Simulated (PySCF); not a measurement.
**Spin–spin coupling calculation of C5H9O2 (charge −1)**

System: C5H9O2, charge −1, SMILES C=C([O-])OC(C)C.
Method: PBE0/6-31G indirect spin-spin coupling, non-relativistic, gas phase (PySCF 2.14.0).

The geometry comes from this level: GFN2-xTB. Figures and captions count atoms from 1; the log counts them from 0 in places.

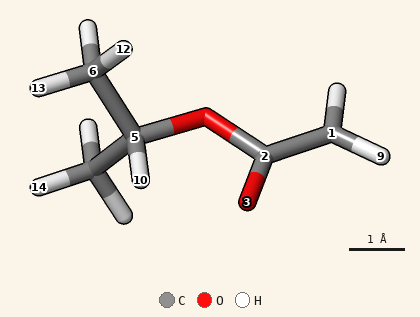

*The structure (stick view, seen at a tilt; atoms are numbered from 1 in the order of the input).*

### Input file
```
{"job": {"kind": "j", "xc": "PBE0", "basis": "6-31G"}, "charge": -1, "multiplicity": 1}
C      2.765244     0.055526    -0.978549
C      1.574226     0.619592    -0.692356
O      1.171234     1.794534    -0.807811
O      0.628691    -0.373376    -0.153197
C     -0.623929     0.130537     0.187463
C     -1.722564    -0.551704    -0.639101
C     -0.890742    -0.057783     1.687392
H      2.938783    -0.993113    -0.810788
H      3.567142     0.647930    -1.385414
H     -0.611372     1.212439    -0.046981
H     -1.738242    -1.620446    -0.427241
H     -1.517992    -0.412967    -1.698001
H     -2.698402    -0.126447    -0.404424
H     -1.853212     0.373318     1.962867
H     -0.891531    -1.118829     1.935521
H     -0.104931     0.429731     2.259210
```

The first line tells a small driver script what to run in PySCF; the rest is the geometry in Å.

Run on 1 CPU thread, shared host.

Command:
```bash
OMP_NUM_THREADS=1 python <driver script> task.json out
```

### What the program printed
```
coarse grid: 13184 points
cycle   1  E = -345.7403726747  dE =  9.548e-01  |g| = 9.817e-01  |ddm| = 3.696e+00
cycle   2  E = -345.4703842244  dE =  2.700e-01  |g| = 1.542e+00  |ddm| = 2.979e+00
cycle   3  E = -345.9310227554  dE = -4.606e-01  |g| = 3.196e-01  |ddm| = 2.040e+00
cycle   4  E = -345.9543296256  dE = -2.331e-02  |g| = 6.330e-02  |ddm| = 3.994e-01
cycle   5  E = -345.9549565230  dE = -6.269e-04  |g| = 2.951e-02  |ddm| = 7.496e-02
cycle   6  E = -345.9551474444  dE = -1.909e-04  |g| = 5.373e-03  |ddm| = 2.967e-02
cycle   7  E = -345.9551530595  dE = -5.615e-06  |g| = 1.835e-03  |ddm| = 7.528e-03
final grid: 126808 points
cycle   8  E = -345.8948920027  dE =  1.239e-07  |g| = 1.333e-02  |ddm| = 2.325e-02
cycle   9  E = -345.8948292194  dE =  6.278e-05  |g| = 2.185e-02  |ddm| = 3.205e-02
cycle  10  E = -345.8949294560  dE = -1.002e-04  |g| = 2.306e-03  |ddm| = 2.183e-02
cycle  11  E = -345.8949306046  dE = -1.149e-06  |g| = 4.167e-04  |ddm| = 2.473e-03
cycle  12  E = -345.8949306397  dE = -3.508e-08  |g| = 9.190e-05  |ddm| = 5.504e-04
cycle  13  E = -345.8949306413  dE = -1.615e-09  |g| = 3.221e-05  |ddm| = 1.291e-04
cycle  14  E = -345.8949306415  dE = -2.681e-10  |g| = 5.944e-06  |ddm| = 4.354e-05
```

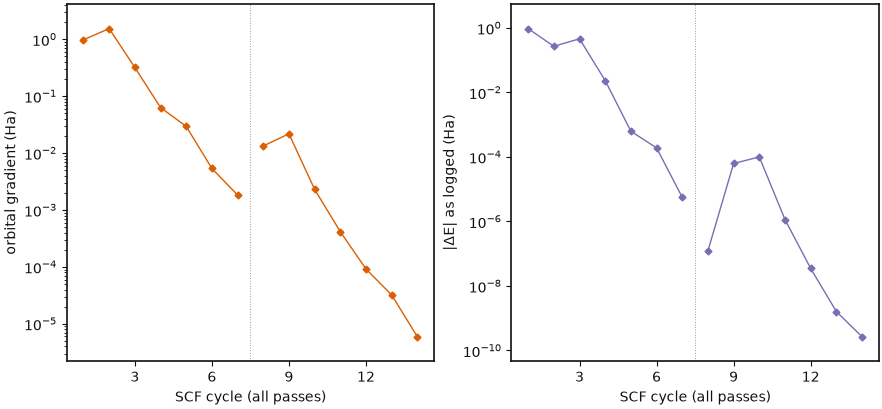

*Convergence of the self-consistent field: orbital gradient and size of the energy change against the SCF cycle. The dotted line marks the change from a coarse to the final integration grid.*

The first 7 cycles use a coarse grid, the final grid takes over at cycle 8, and the field converges after 14 cycles in all.

```
converged SCF energy = -345.8949306415

Indirect spin-spin couplings (Hz)
  i      j    bonds     total        FC       PSO       DSO        SD
  0 C    1 C    1    117.879   122.851    -5.258     0.286         -
  0 C    2 O    2     -2.530    -4.488     1.910     0.048         -
  0 C    3 O    2    -21.542   -21.612     0.083    -0.012         -
  0 C    4 C    3      1.651     1.683     0.059    -0.090         -
  0 C    5 C    4      0.389     0.416     0.028    -0.056         -
  0 C    6 C    4      0.348     0.375     0.027    -0.055         -
  0 C    7 H    1    156.189   153.537     1.734     0.919         -
  0 C    8 H    1    158.241   155.553     1.798     0.889         -
  0 C    9 H    4     -0.920    -0.651     0.080    -0.349         -
  0 C   12 H    5      0.341     0.510     0.118    -0.287         -
  0 C   13 H    5      0.329     0.499     0.117    -0.286         -
  1 C    2 O    1     23.582    15.191     8.557    -0.166         -
  1 C    3 O    1     29.558    28.467     1.286    -0.195         -
  1 C    4 C    2     -0.961    -0.940    -0.056     0.035         -
  1 C    5 C    3      0.852     0.860     0.023    -0.031         -
  1 C    6 C    3      0.817     0.824     0.023    -0.030         -
  1 C    7 H    2     -4.422    -3.244    -0.980    -0.198         -
  1 C    8 H    2      1.854     3.063    -1.002    -0.208         -
  1 C    9 H    3      5.260     5.355    -0.427     0.332         -
  1 C   10 H    4     -0.460    -0.292     0.052    -0.220         -
  1 C   12 H    4     -0.328    -0.134     0.072    -0.266         -
  1 C   13 H    4     -0.331    -0.138     0.073    -0.265         -
  1 C   14 H    4     -0.454    -0.287     0.051    -0.218         -
  2 O    4 C    3     -5.077    -5.324     0.274    -0.028         -
  2 O    5 C    4      0.327     0.315    -0.002     0.014         -
  2 O    6 C    4      0.331     0.319    -0.003     0.015         -
  2 O    7 H    3     -0.706    -1.675     0.640     0.329         -
  2 O    8 H    3      1.170     0.574     0.524     0.072         -
  2 O    9 H    4      2.439     2.552     0.273    -0.386         -
  2 O   10 H    5     -0.292    -0.398    -0.049     0.155         -
  2 O   14 H    5     -0.293    -0.399    -0.050     0.156         -
  3 O    4 C    1     17.470    16.499     1.154    -0.183         -
  3 O    5 C    2     -6.920    -7.132     0.227    -0.015         -
  3 O    6 C    2     -6.879    -7.094     0.229    -0.015         -
  3 O    7 H    3     -1.394    -1.425     0.165    -0.134         -
  3 O    8 H    3     -9.593    -9.851     0.017     0.241         -
  3 O    9 H    2     -2.929    -2.428    -0.460    -0.041         -
  3 O   10 H    3     -0.111     0.068    -0.126    -0.053         -
  3 O   11 H    3     -0.888    -0.879     0.055    -0.063         -
  3 O   12 H    3     -4.647    -4.900     0.029     0.223         -
  3 O   13 H    3     -4.626    -4.879     0.030     0.223         -
  3 O   14 H    3     -0.113     0.065    -0.124    -0.054         -
  3 O   15 H    3     -0.876    -0.868     0.055    -0.063         -
  4 C    5 C    1     51.340    51.469    -0.378     0.248         -
  4 C    6 C    1     51.258    51.387    -0.378     0.248         -
  4 C    7 H    4      1.299     1.539     0.049    -0.288         -
  4 C    8 H    4      2.782     3.053     0.092    -0.363         -
  4 C    9 H    1    161.972   160.278     0.247     1.447         -
  4 C   10 H    2     -6.414    -6.516     0.079     0.024         -
  4 C   11 H    2     -5.952    -6.059     0.069     0.038         -
  4 C   12 H    2     -1.736    -1.854     0.102     0.016         -
  4 C   13 H    2     -1.737    -1.855     0.102     0.016         -
  4 C   14 H    2     -6.396    -6.499     0.080     0.023         -
  4 C   15 H    2     -5.934    -6.040     0.068     0.038         -
  5 C    6 C    2      2.360     2.500    -0.147     0.006         -
  5 C    7 H    5     -0.290    -0.205     0.060    -0.145         -
  5 C    8 H    5     -0.236    -0.083     0.098    -0.251         -
  5 C    9 H    2     -2.050    -2.089     0.059    -0.020         -
  5 C   10 H    1    139.351   137.380     1.131     0.841         -
  5 C   11 H    1    142.833   140.951     1.058     0.823         -
  5 C   12 H    1    131.960   129.845     1.296     0.819         -
  5 C   13 H    3      0.673     0.633     0.018     0.022         -
  5 C   14 H    3      3.617     3.589     0.003     0.024         -
  5 C   15 H    3      8.447     8.704     0.181    -0.437         -
  6 C    7 H    5     -0.288    -0.205     0.058    -0.141         -
  6 C    8 H    5     -0.256    -0.105     0.098    -0.249         -
  6 C    9 H    2     -2.013    -2.052     0.059    -0.020         -
  6 C   10 H    3      3.650     3.621     0.003     0.026         -
  6 C   11 H    3      8.455     8.712     0.180    -0.437         -
  6 C   12 H    3      0.666     0.626     0.018     0.021         -
  6 C   13 H    1    131.836   129.720     1.297     0.819         -
  6 C   14 H    1    139.372   137.401     1.131     0.841         -
  6 C   15 H    1    142.853   140.972     1.058     0.823         -
  7 H    8 H    2     -4.287    -2.985     1.902    -3.204         -
  7 H    9 H    5     -1.092    -0.090     0.411    -1.412         -
  7 H   10 H    6     -0.190    -0.014     0.017    -0.193         -
  7 H   11 H    6     -0.235     0.023     0.051    -0.310         -
  7 H   12 H    6     -0.632    -0.011     0.356    -0.976         -
  7 H   13 H    6     -0.633    -0.014     0.355    -0.974         -
  7 H   14 H    6     -0.182    -0.014     0.011    -0.180         -
  7 H   15 H    6     -0.220     0.024     0.042    -0.286         -
  8 H    9 H    5     -0.907    -0.005     0.337    -1.240         -
  8 H   10 H    6     -0.624    -0.006     0.325    -0.943         -
  8 H   11 H    6     -0.406     0.046     0.193    -0.646         -
  8 H   12 H    6     -0.488     0.163     0.379    -1.029         -
  8 H   13 H    6     -0.497     0.153     0.378    -1.029         -
  8 H   14 H    6     -0.623    -0.006     0.324    -0.941         -
  8 H   15 H    6     -0.400     0.046     0.190    -0.636         -
  9 H   10 H    3     10.867    12.371     0.962    -2.466         -
  9 H   11 H    3      3.848     3.761    -0.053     0.140         -
  9 H   12 H    3      2.795     2.754    -0.017     0.058         -
  9 H   13 H    3      2.754     2.718    -0.015     0.052         -
  9 H   14 H    3     10.850    12.353     0.962    -2.465         -
  9 H   15 H    3      3.872     3.783    -0.055     0.145         -
 10 H   11 H    2    -18.385   -17.185     0.976    -2.176         -
 10 H   12 H    2    -16.970   -15.722     1.033    -2.280         -
 10 H   13 H    4     -0.581    -0.248     0.174    -0.507         -
 10 H   14 H    4      0.390    -0.368    -0.609     1.366         -
 10 H   15 H    4     -1.194    -0.298     0.616    -1.512         -
 11 H   12 H    2    -17.968   -16.677     1.026    -2.317         -
 11 H   13 H    4     -0.470     0.405     0.604    -1.479         -
 11 H   14 H    4     -1.197    -0.302     0.615    -1.511         -
 11 H   15 H    4      1.782     2.802     0.777    -1.796         -
 12 H   13 H    4      1.073     0.397    -0.591     1.267         -
 12 H   14 H    4     -0.585    -0.248     0.178    -0.515         -
 12 H   15 H    4     -0.474     0.399     0.603    -1.476         -
 13 H   14 H    2    -17.009   -15.765     1.031    -2.275         -
 13 H   15 H    2    -17.979   -16.689     1.025    -2.315         -
 14 H   15 H    2    -18.384   -17.183     0.975    -2.176         -
```

### Key numbers

- outcome: converged
- total energy: −345.894931 hartree
- HOMO: 0.69 eV
- LUMO: 6.66 eV
- wall time: 8.6 s
- peak memory: 0.59 GiB

### Remarks

Settings chosen away from the usual ones: PBE0/6-31G. The highest filled orbital lies above zero: either the extra electron isn't bound at this level, or the self-interaction error of the functional lifts the level.

Hardware used: one thread of Arm Neoverse V1. The machine was shared with other jobs.
